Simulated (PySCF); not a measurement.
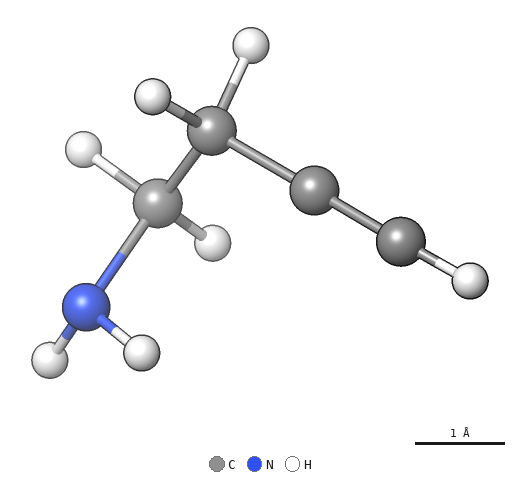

Starting structure of C4H7N. Style: ball-and-stick. Shown at a tilt.

The start comes from MMFF94s. Its atoms were then displaced at random by about 0.03 Å.

Computed with PBE0-D3(BJ)/def2-SVP geometry optimisation, gas phase in PySCF.

```xyz
12

C     2.2923   -1.0055   -0.5420
C     1.4259   -0.1688   -0.0891
C     0.4214    0.7913    0.4740
C    -0.8552    0.5409    0.0212
N    -1.5238   -0.7189    0.5579
H     2.9221   -1.5998   -0.9768
H     0.5635    0.7570    1.5953
H     0.8129    1.8310    0.1875
H    -1.5962    1.3850    0.4044
H    -1.0030    0.4772   -1.0326
H    -2.4470   -0.8909    0.1852
H    -0.8974   -1.4810    0.3541
```

> Where does the relaxation end?

The largest move after the best rigid fit is that of H12, 0.16 Å. By element the largest moves are H 0.16 Å, N 0.11 Å, C 0.11 Å. Some distances before and after: C3–C4 1.377 → 1.529 Å, C1–H6 0.969 → 1.074 Å, C4–H9 1.187 → 1.103 Å, C4–N5 1.524 → 1.446 Å. Among the angles between lasting bonds that change: N5–C4–H10 103.8° → 114.9°, C3–C4–H10 117.7° → 108.1°, N5–C4–H9 101.6° → 108.8°. Over 8 geometry steps the energy falls by 32.4 kcal/mol. The run took 29 s on 1 thread of Intel(R) Xeon(R) Platinum 8488C, on a shared host.

Final geometry:

```xyz
12

C     2.1897   -0.9851   -0.5164
C     1.4276   -0.1602   -0.0614
C     0.4791    0.8102    0.4728
C    -0.9595    0.5350    0.0346
N    -1.4148   -0.7298    0.5666
H     2.8745   -1.7095   -0.9166
H     0.5233    0.7877    1.5746
H     0.7789    1.8225    0.1541
H    -1.5958    1.3404    0.4378
H    -1.0050    0.6200   -1.0722
H    -2.3599   -0.9323    0.2501
H    -0.8225   -1.4816    0.2150
```

After the run, drawn alike:

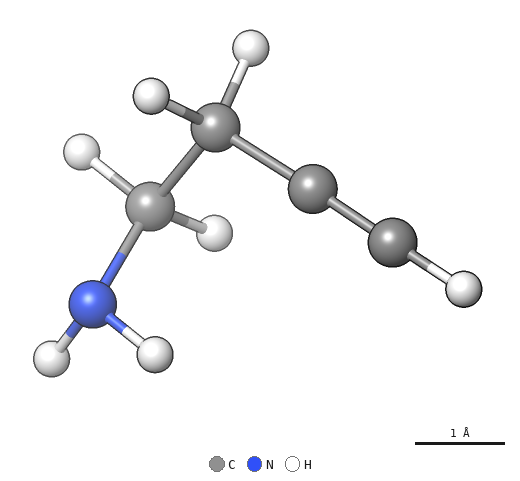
